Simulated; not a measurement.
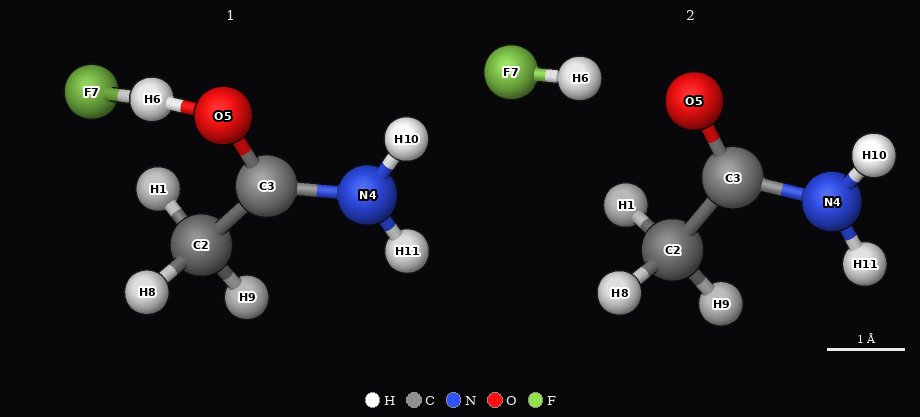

Two geometries of C2H6FNO (started from a transition state, displaced along its imaginary mode), drawn at one scale. One is the start of a relaxation, the other its converged end. The picture is a ball-and-stick view, seen at a tilt.

These are results of RKS PBE0-D4/def2-TZVP, not measurements. Settings: force threshold 0.005 eV/Å; at most 200 steps.

Which geometry has the lower energy?

Structure 2 is the relaxed one. F7 moves most after the best rigid fit: 0.79 Å. By element the largest moves are F 0.79 Å, H 0.50 Å, O 0.34 Å, C 0.17 Å, N 0.11 Å. Near-neighbour distances that change, for instance: O5–H6 1.120 → 1.578 Å, H6–F7 1.227 → 0.956 Å, H1–C2 0.984 → 1.090 Å, C3–O5 1.253 → 1.226 Å. Bonds break: O5–H6 (1.12 → 1.58 Å). Bond angles that change, for instance: H1–C2–H9 124.2° → 110.2°, H1–C2–C3 99.7° → 109.0°, C2–C3–N4 124.4° → 116.9°. Over 19 accepted moves (21 points after the start) the energy falls by 32.1 kcal/mol. The largest force component goes from 5.8 to 0.0029 eV/Å. The line search rejected the trial steps at points 13, 19 of the run, counted from 0. The run took roughly 2.8 core-minutes on a shared host.
